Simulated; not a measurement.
# Hybrid functionals on random alloy of the polar orthorhombic (Pca2_1) HfO2 with Si on Hf sites line, x = 0.0312 (96 atoms), part 3 of 3

What does exact exchange change in random alloy of the polar orthorhombic (Pca2_1) HfO2 with Si on Hf sites line, x = 0.0312 (96 atoms)?

Kohn-Sham DFT, PBE, PAW (set soft_2), plane waves.

The cell: 31 Hf, 64 O and 1 Si. The host structure and its lattice constant were typed by rule, without a check against the phase diagram. Only the Γ point is sampled, in a cell whose shortest periodic width is 10 Å. No spin–orbit coupling is included.

So far. Step 5 (Functional LDA): Forces differ from the reference by 67 meV/Å r.m.s., 12 % of their size; the pressure by -14 GPa and the gap by -0.091 eV. Step 6 (Functional PBEsol): Forces differ from the reference by 36 meV/Å r.m.s., 6.3 % of their size; the pressure by -7.7 GPa and the gap by -0.024 eV.

### Step 7. Another try, on a changed input

The input is spoilt on purpose; the run shows how that looks.

This step: Kohn-Sham DFT, PBE, PAW (set soft_2), localised support functions (medium).

input.yaml reads:

```yaml
crystal:
  lattice:
    - [10.51713, 0.0, 0.0]
    - [0.0, 10.07808, 0.0]
    - [0.0, 0.0, 10.13795]
  atoms:
    [... the 96 atom lines of step 2 ...]
kpoints:
  mp_grid: { grid: [1, 1, 1] }
hamiltonian:
  xc: pbe
scf:
  occupations: { method: gaussian, width: 0.05 }
  eigensolver: { kind: { support_functions: { accuracy: medium, spacing: 0.6 } } }
  max_iter: 100
output:
  forces: true
```

Launch:

```sh
dft run input.yaml --threads 4 --pin off --max-ram 8192MiB --backend cpu --events-out ev --progress --plain --runs-dir out
```

Numbers of over 12 decimals in the logs are rounded to 6 here.

Log:

```text
Warning: scf.eigensolver.kind.support_functions: disabling space-group detection — the functions' gradient is summed over unrotated k-points, so no spatial operation reduces the k-mesh or symmetrises the density; time reversal is kept, so that k and −k are solved as one point where they differ and the mesh holds both, and exact exchange and, on two spinor components, a DFT+U term hold to it where the run has them: [...]
Warning: basis.ecutwfc = 464 eV, auto-derived: no grid that the accuracy of the support functions lays serves the files at the lower one that their records recommend; a deck with other species or settings can derive another value
settings of this run that can trade accuracy for cost: scf.eigensolver.kind.support_functions [...]
Engine: dft, aarch64-unknown-linux-gnu
Pseudopotentials: kind: paw
Pseudopotential: Hf, paw, valence charge 26, recommended cutoff 420 eV (normal), Hf.paw
Pseudopotential: O, paw, valence charge 6, recommended cutoff 420 eV (normal), O.paw
Pseudopotential: Si, paw, valence charge 4, recommended cutoff 420 eV (normal), Si.paw
[... 5 lines on functional and potentials left out ...]
Crystal: 96 atoms, lattice volume = 1074.546 Å³
Basis set: ecut = 464 eV, 24377 PW (Γ), exchange–correlation on 150×144×144 points (8 copies of the dense FFT grid, shifted against one another)
Bands: 717, of which v1, the nominal top of the filled ones, is band 597 counted from 1 (596 counted from 0)
Symmetry: 1 space group operations
k-points: 1
[... 7 lines on functional and potentials left out ...]
Initial density: superposition of atomic densities (chi_scale 0.1, normalization cell, long waves kept (reshape's long-wave potential 0.52 eV rms))
Initial wavefunctions: pseudopotential atomic-orbital guess
Functional: x = pbe(κ = 0.804, μ = 0.219515), c = pbe(β = 0.066725)
SCF iter   1: F=—  HF=-517136.079305 eV  |F-HF|=—  |Δ(HF+E_count)|=         —  Δρ=7.20e-1  dr2=3.09e3  ethr=1.00e-1
preconditioner: auto → Resta (q_TF=auto, 2.777 Å⁻¹)  ε∞=25.1  [insulator: Δε(μ)=0.062 eV  Ē_g=15.536 eV  σ=0.050 eV  W_gap=0.62  n_scr=400 (ndim 8)  ℏωp=38.1 eV  f_vac=0.000  D(μ)=32.46/eV (n_scr^D=250)  ε∞_Penn≈7.0]
SCF iter   2: F=—  HF=-514559.538905 eV  |F-HF|=—  |Δ(HF+E_count)|=    2.58e3  Δρ=2.04e-1  dr2=2.84e2  ethr=1.00e-1
SCF iter   3: F=—  HF=-514508.064290 eV  |F-HF|=—  |Δ(HF+E_count)|=    5.15e1  Δρ=7.27e-2  dr2=6.77e1  ethr=2.38e-2  κ⁻¹=1.0e0(r=1)
SCF iter   4: F=—  HF=-514522.597410 eV  |F-HF|=—  |Δ(HF+E_count)|=    1.45e1  Δρ=2.10e-2  dr2=1.24e1  ethr=5.67e-3  κ⁻¹=2.8e-2(r=2)
SCF iter   5: F=—  HF=-514525.925202 eV  |F-HF|=—  |Δ(HF+E_count)|=    3.33e0  Δρ=8.08e-3  dr2=2.25e0  ethr=1.04e-3  κ⁻¹=1.9e-3(r=3)
SCF iter   6: F=—  HF=-514527.416091 eV  |F-HF|=—  |Δ(HF+E_count)|=    1.49e0  Δρ=3.71e-3  dr2=2.87e-1  ethr=1.89e-4  κ⁻¹=3.0e-4(r=4)
SCF iter   7: F=—  HF=-514528.262433 eV  |F-HF|=—  |Δ(HF+E_count)|=   8.46e-1  Δρ=1.21e-3  dr2=6.54e-2  ethr=2.41e-5  κ⁻¹=7.8e-5(r=5)
SCF iter   8: F=—  HF=-514528.600904 eV  |F-HF|=—  |Δ(HF+E_count)|=   3.38e-1  Δρ=7.46e-4  dr2=1.13e-2  ethr=5.48e-6  κ⁻¹=2.9e-5(r=6)
SCF iter   9: F=—  HF=-514528.821260 eV  |F-HF|=—  |Δ(HF+E_count)|=   2.20e-1  Δρ=2.39e-4  dr2=1.94e-3  ethr=9.47e-7  κ⁻¹=2.5e-6(r=7)
SCF iter  10: F=—  HF=-514528.982351 eV  |F-HF|=—  |Δ(HF+E_count)|=   1.61e-1  Δρ=1.15e-4  dr2=3.51e-4  ethr=1.63e-7  κ⁻¹=1.4e-6(r=7)
[...]
SCF iter  14: F=—  HF=-514529.363189 eV  |F-HF|=—  |Δ(HF+E_count)|=   7.10e-2  Δρ=1.56e-5  dr2=6.07e-6  ethr=7.69e-10  κ⁻¹=1.1e-6(r=7)
SCF iter  15: F=—  HF=-514529.424312 eV  |F-HF|=—  |Δ(HF+E_count)|=   6.11e-2  Δρ=9.19e-6  dr2=8.15e-7  ethr=5.08e-10  κ⁻¹=1.8e-6(r=7)
SCF iter  16: F=—  HF=-514529.477672 eV  |F-HF|=—  |Δ(HF+E_count)|=   5.34e-2  Δρ=1.20e-5  dr2=2.60e-6  ethr=6.83e-11  κ⁻¹=1.1e-5(r=7)
SCF iter  17: F=—  HF=-514529.524782 eV  |F-HF|=—  |Δ(HF+E_count)|=   4.71e-2  Δρ=1.29e-5  dr2=2.66e-6  ethr=6.83e-11  κ⁻¹=3.1e-5(r=7)
```

Wall time 3.2 min (4 threads of Arm Neoverse V1, shared host); peak memory 2.7 GiB.

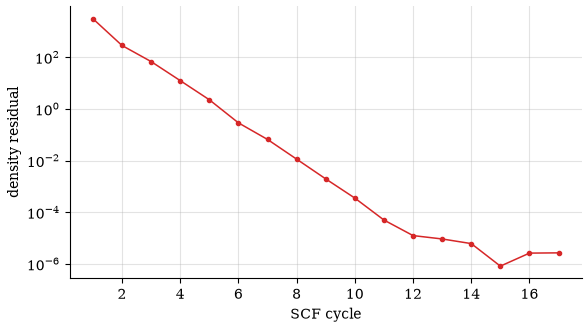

Residual by cycle in this run.

The run was cut off at its time limit.

After 17 cycles the residual stands at 2.7e-6.

The change made on purpose: support_functions.accuracy = "medium" and support_functions.spacing = 0.6.

### Step 8. Cost against change

Differences are against the plane-wave reference (Kohn-Sham DFT, PBE, PAW (set soft_2), plane waves), whose r.m.s. force component is 0.566 eV/Å. Times are for 4 threads of Arm Neoverse V1, shared host. The reference's time includes grids, which some other runs skip.

```csv
run,"Δ force, r.m.s. (meV/Å)",share of r.m.s. force (%),Δ pressure (GPa),Δ gap (eV),cycles,time,host memory (GiB)
reference,-,-,-,-,10,51 s,2.1
functional HSE06,68.4,12.1,-5.96,1.49,25,15 min,5.7
functional r2SCAN (500 eV),37.2,6.57,-5.81,0.536,10,82 s,3.7
functional LDA,66.8,11.8,-14.0,-0.0912,10,45 s,2.0
functional PBEsol,35.7,6.31,-7.65,-0.0237,10,47 s,2.1
```

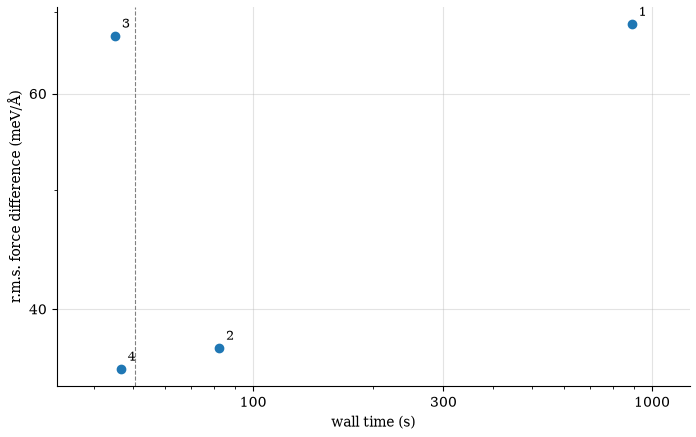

Force difference from the reference against wall time; the dashed line marks the reference's time. Points: 1 functional HSE06; 2 functional r2SCAN (500 eV); 3 functional LDA; 4 functional PBEsol.

### Step 9. The reference in detail

With the settings judged, the reference run is read for its physics.

Neighbours are counted within 2.82 Å (O-Hf), 2.16 Å (O-Si).

Length of the force by element and coordination:

```csv
element,coordination,atoms,mean length of the force (eV/Å),spread,least,most
Hf,all,31,1.03,0.423,0.288,1.75
O,all,64,0.693,0.545,0.158,3.10
O,3,34,0.710,0.560,0.165,3.10
O,4,30,0.674,0.526,0.158,2.67
Si,all,1,1.99,0,1.99,1.99
```

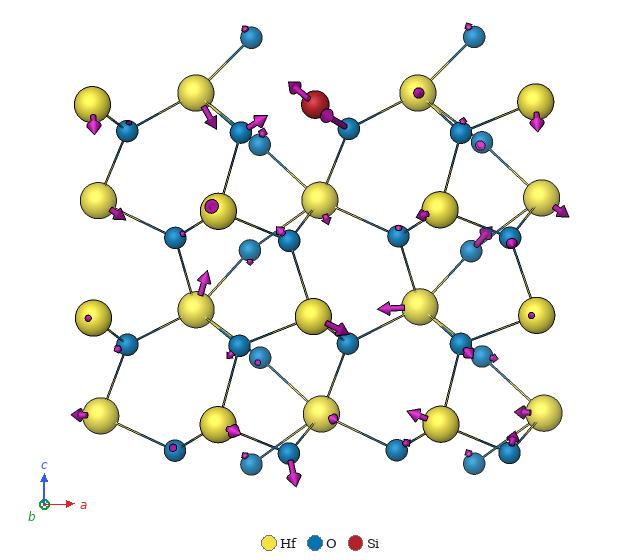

Forces as arrows; the longest in the cell is 3.10 eV/Å. Drawn is a slice 4 Å thick, seen along the normal of the ac plane.

Löwdin charges by element and coordination (they lack the spilled electrons, 0.032 e an atom on average):

```
element  coordination  atoms  mean charge (e)  spread   least    most
     Hf           all     31             1.44  0.0075    1.42    1.45
      O           all     64           -0.670  0.0083  -0.689  -0.649
      O             3     34           -0.669  0.0086  -0.689  -0.655
      O             4     30           -0.672  0.0077  -0.683  -0.649
     Si           all      1             1.38       0    1.38    1.38
```

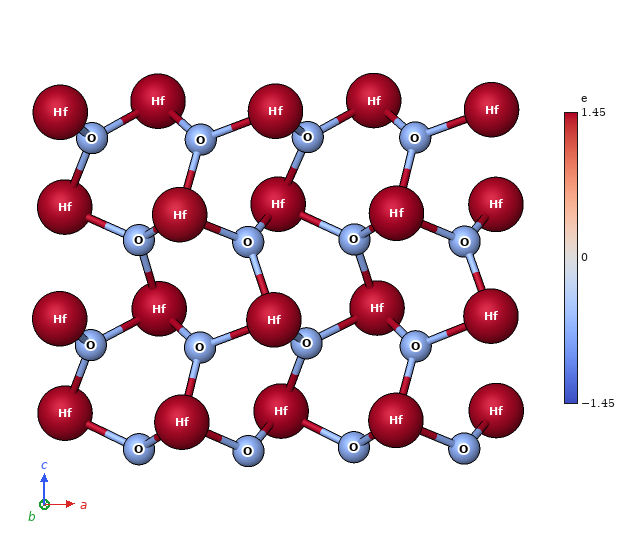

Atoms coloured by Löwdin charge. Drawn is a slice 4 Å thick, seen along the normal of the ac plane.

Density of states as counts of states in windows of 1 eV (from the Fermi level), total and the larger projections:

| from (eV) | to (eV) | total | O p | Hf d | O s | Hf f |
| --- | --- | --- | --- | --- | --- | --- |
| -18 | -17 | 74.0 | 0.2 | 8.1 | 61.6 | 0.5 |
| -17 | -16 | 0.1 | 0.0 | 0.0 | 0.1 | 0.0 |
| -16 | -13 | 0.0 | 0.0 | 0.0 | 0.0 | 0.0 |
| -13 | -12 | 1.8 | 0.0 | 0.0 | 0.0 | 1.8 |
| -12 | -11 | 432.2 | 1.5 | 0.2 | 0.5 | 429.8 |
| -11 | -9 | 0.0 | 0.0 | 0.0 | 0.0 | 0.0 |
| -9 | -8 | 2.0 | 1.0 | 0.2 | 0.1 | 0.0 |
| -8 | -7 | 0.3 | 0.2 | 0.1 | 0.0 | 0.0 |
| -7 | -6 | 31.5 | 22.0 | 6.9 | 0.2 | 0.1 |
| -6 | -5 | 85.2 | 60.5 | 20.1 | 0.7 | 0.3 |
| -5 | -4 | 62.7 | 49.4 | 8.8 | 1.1 | 0.3 |
| -4 | -3 | 78.5 | 66.6 | 8.5 | 0.7 | 0.4 |
| -3 | -2 | 85.6 | 76.5 | 6.3 | 0.5 | 0.4 |
| -2 | -1 | 38.2 | 36.1 | 1.2 | 0.1 | 0.1 |
| -1 | 1 | 0.0 | 0.0 | 0.0 | 0.0 | 0.0 |
| 1 | 2 | 2.0 | 0.7 | 0.3 | 0.1 | 0.0 |
| 2 | 3 | 0.6 | 0.1 | 0.5 | 0.0 | 0.0 |
| 3 | 4 | 52.7 | 4.9 | 45.2 | 0.6 | 0.0 |
| 4 | 5 | 67.0 | 8.8 | 51.5 | 1.9 | 0.0 |

The curve was stored every 0.100 eV, coarse against its broadening of 0.08 eV, so these counts are rough.

Between -26 and -18 eV lie 54 more states.

The stored curve holds about 946 of the 1194 electrons; the rest, give or take the few that broadening carries across the Fermi level, lie in deeper levels below its range.

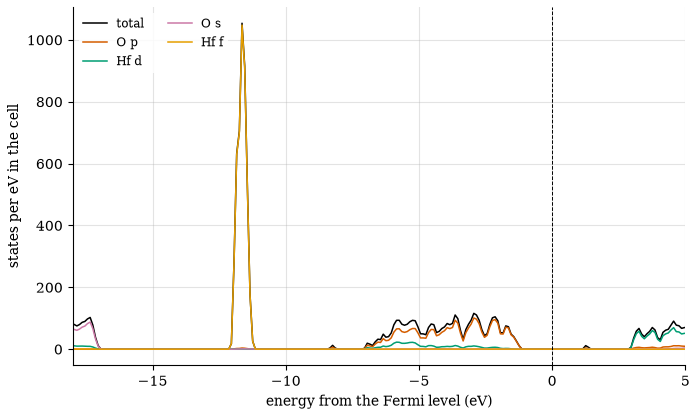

Total and projected density of states, with the broadening of the input.

The levels nearest the highest filled one (over half full), pooled over k-points and spins:

```csv
level less the highest filled one (eV),occupation
-0.302,2
-0.216,2
-0.199,2
-0.133,2
-0.0994,2
0,2
2.57,0
4.34,0
4.36,0
4.41,0
4.46,0
4.48,0
```

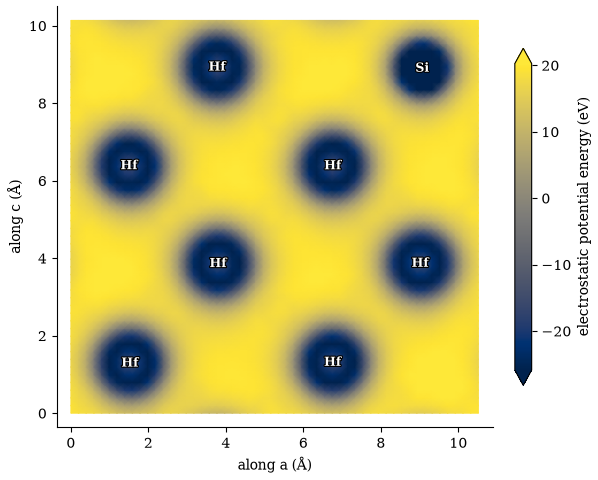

Electrostatic potential energy in the ac plane at fractional y = 0.865, with atoms of Hf and Si within 0.2 Å of it. With pseudopotentials it is smooth inside the atoms' cores, unlike the true potential. The map starts off the cell's origin, so that atoms lie inside it.

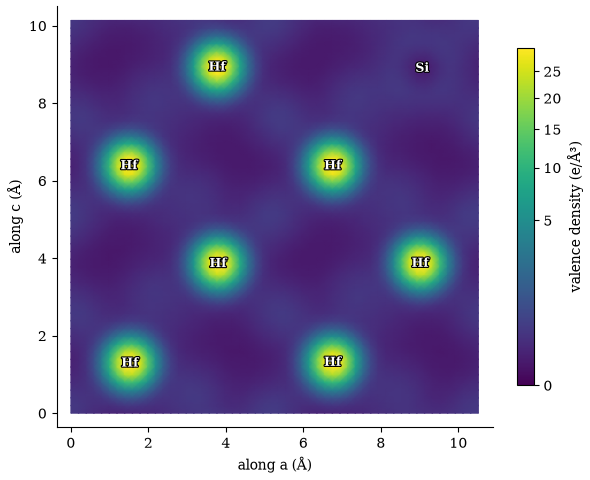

Valence density in the ac plane at fractional y = 0.865, with atoms of Hf and Si within 0.2 Å of it. It is the smooth field of the valence electrons, not physical close to the nuclei. The map starts off the cell's origin, so that atoms lie inside it. The colour scale is stretched toward low values.

Mean Löwdin charges: Hf +1.44, O -0.67, Si +1.38 e.

### Step 10. Structure statistics

Bonds and neighbours are counted at the geometry of the runs.

Density 10.2 g/cm³, 11.19 Å³ an atom.

Pair distribution functions g(r), in bins of 0.2 Å:

```csv
r (Å),total,O-O,O-Hf,O-Si,Hf-Hf,Hf-Si,Si-Si
1.90,0.12,0.00,0.22,1.72,0.00,0.00,0.00
2.10,3.15,0.00,7.12,5.92,0.00,0.00,0.00
2.30,1.24,0.00,2.79,2.53,0.00,0.00,0.00
2.50,0.91,2.04,0.00,0.00,0.00,0.00,0.00
2.70,1.42,3.20,0.00,0.00,0.00,0.00,0.00
2.90,0.76,1.72,0.00,0.00,0.00,0.00,0.00
3.10,0.59,0.79,0.54,0.67,0.00,0.00,0.00
3.30,0.39,0.62,0.12,0.00,0.55,0.00,0.00
3.50,1.54,1.09,0.88,0.54,6.01,6.82,0.00
3.70,0.97,0.63,0.62,0.98,3.67,4.00,0.00
3.90,1.03,1.30,0.53,0.42,2.00,1.81,0.00
4.10,1.17,0.50,2.12,2.00,0.00,0.00,0.00
4.30,1.31,1.01,1.94,2.19,0.00,0.00,0.00
4.50,0.84,0.44,1.47,1.35,0.00,0.00,0.00
4.70,0.90,0.89,1.12,1.20,0.00,0.00,0.00
4.90,0.47,0.52,0.50,0.55,0.14,0.00,0.00
5.10,1.15,1.54,0.56,0.51,1.95,2.15,0.00
5.30,1.35,2.06,0.72,0.94,0.97,1.00,0.00
5.50,0.64,0.10,1.35,1.31,0.00,0.00,0.00
5.70,1.65,2.09,1.63,1.24,0.00,0.00,0.00
5.90,0.47,0.63,0.37,0.59,0.22,0.00,0.00
6.10,1.14,1.07,0.59,0.71,3.66,3.33,0.00
6.30,1.17,0.92,0.97,0.83,2.92,3.48,0.00
6.50,0.87,0.87,0.93,1.10,0.58,0.97,0.00
6.70,0.88,0.46,1.34,1.19,0.76,0.62,0.00
6.90,0.89,0.89,1.13,0.99,0.00,0.00,0.00
7.10,0.87,0.89,0.81,1.07,1.04,1.08,0.00
7.30,1.48,1.73,1.10,1.12,2.01,2.08,0.00
```

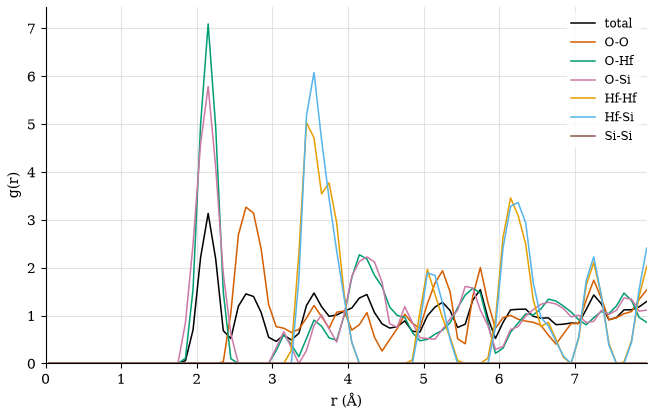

Pair distribution functions, lightly smoothed.

Bonds by pair of elements; cutoffs follow the first minimum of g(r), held within bounds set by covalent radii, and pairs that aren't listed don't count as bonded:

| pair A-B | cutoff (Å) | bonds | mean length (Å) | spread (Å) | shortest (Å) | B about A | A about B |
| --- | --- | --- | --- | --- | --- | --- | --- |
| O-Hf | 2.82 | 217 | 2.15 | 0.082 | 1.97 | 3.39 | 7 |
| O-Si | 2.16 | 5 | 2.09 | 0.054 | 1.99 | 0.078 | 5 |

How many atoms have how many bonded neighbours:

```
element  mean   3   4  5   7
     Hf     7   0   0  0  31
      O  3.47  34  30  0   0
     Si     5   0   0  1   0
```

First main peaks of g(r), for some of the pairs, lie near 2.75 Å (O-O), 2.14 Å (O-Hf), 2.12 Å (O-Si), 3.48 Å (Hf-Hf) and 3.48 Å (Hf-Si). By these cutoffs all Hf atoms have 7, 53 % of O atoms have 3 and all Si atoms have 5 bonded neighbours.

The surroundings of O68, which bears the longest force, nearest first, numbered as they follow in the input and with coordinates relative to it.

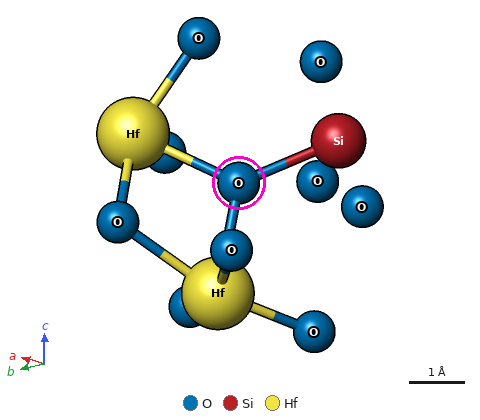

The atoms of the table, within 3.0 Å (arrows a, b, c point along x, y, z); some may hide others; the central atom is ringed.

```
atom      x      y      z  distance (Å)  bonds  Löwdin charge (e)     Fx     Fy  Fz (eV/Å)
 O68   0.00   0.00   0.00          0.00      3              -0.67  -1.51  -2.50       1.03
Si38  -0.91  -1.62   0.72          1.99      5               1.38  -1.06   1.45       0.85
Hf64   1.71   1.06   0.75          2.15      7               1.43  -0.02  -0.67       0.06
Hf61  -0.62   1.04  -1.78          2.15      7               1.45   0.21  -0.16      -0.60
 O70   0.67   2.38  -0.49          2.52      4              -0.67   0.14   0.18      -0.36
 O42  -2.61  -0.65  -0.01          2.69      3              -0.68   1.09  -0.57       0.77
 O90   2.62  -0.61  -0.05          2.69      3              -0.67   0.08   0.13       0.39
 O53   1.14   0.01   2.50          2.74      3              -0.67   0.41   0.17       0.29
 O94   0.71  -2.65  -0.54          2.80      3              -0.66  -0.96   0.39       0.57
 O65   1.18   0.03  -2.56          2.82      3              -0.68   0.00  -0.18       0.27
 O24  -1.97   2.01  -0.54          2.87      4              -0.68   0.15   0.24       0.50
 O31  -1.46  -0.61   2.49          2.95      3              -0.67   0.25  -1.09      -1.40
 O43  -1.46  -0.61  -2.60          3.04      3              -0.66  -0.43  -0.18       0.49
```

The column of bonds counts only the pairs O-Hf within 2.82 Å, O-Si within 2.16 Å; other neighbours, such as metal atoms beside each other in a compound, aren't counted, and periodic images can show an atom twice.

### Step 11. Outcome

```
free energy per atom                             : -5463.3050 eV/atom
density                                          : 10.18 g/cm³
pressure                                         : 3.988 GPa
r.m.s. force component                           : 0.5657 eV/Å
gap (highest filled to lowest empty level) : 2.568 eV
wall time of the 6 DFT runs                      : 22 min
```

In words: In order of size, the gap is 2.48 eV (LDA), 2.54 eV (PBEsol), 2.57 eV (PBE), 3.10 eV (r2SCAN) and 4.05 eV (HSE06). Among the changes of functional, dispersion, potentials or spin set against this reference, functional HSE06 moves the forces most, by 68 meV/Å r.m.s. (12 %). The gap changes by +1.49 eV with HSE06.

The highest filled and lowest empty levels differ by 2.57 eV at Γ alone; the mesh holds the band edges only if they fold onto it, so the gap at this level can be narrower or closed. With the cutoffs above, all Hf atoms have 7, 53 % of O atoms have 3 and all Si atoms have 5 bonded neighbours.

Caveats: The geometry was built by rule, was displaced at random and isn't relaxed at this level: its force components are 0.57 eV/Å r.m.s. The pressure of 4.0 GPa belongs to a cell and atoms that aren't relaxed at this level.

[Logs are printed without paths, hosts, clocks, repeated set-up lines and the standing remarks that a program may print on its own settings, such as how far it seeks lower states.]

[Hosts, paths, dates, database ids (printed as entryN), source tags and the programs' standing remarks are cut or masked in the printed files.]
